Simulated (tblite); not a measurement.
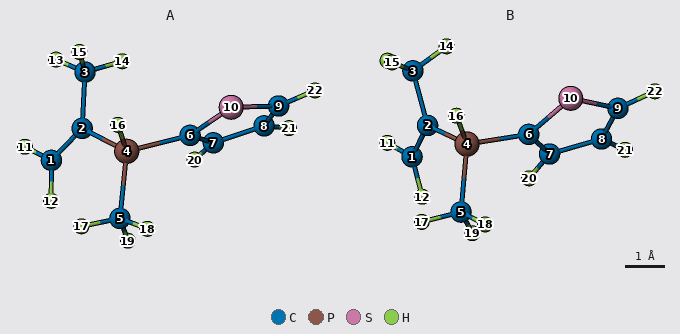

Two geometries of C8H12PS (charge +1), drawn at one scale. One is the start of a relaxation, the other its converged end. A ball-and-stick model, seen at a tilt.

These are results of GFN2-xTB geometry optimisation, gas phase in tblite 0.8.0, not measurements. 

Which of the two is the end point?

Structure A is the relaxed one. H12 moves most after the best rigid fit: 0.97 Å. By element the largest moves are H 0.97 Å, C 0.62 Å, S 0.33 Å, P 0.25 Å. Among the contacts that change: C2–P4 1.759 → 1.806 Å, C6–S10 1.697 → 1.742 Å, P4–C6 1.736 → 1.775 Å, C7–C8 1.428 → 1.404 Å. Among the angles between lasting bonds that change: C5–P4–H16 114.7° → 107.4°, C6–P4–H16 112.2° → 104.9°, C5–P4–C6 105.2° → 112.0°. Among other motions, torsion angles change about C2–P4 by about 25°. Over 168 geometry steps the energy falls by 7.96 kcal/mol.
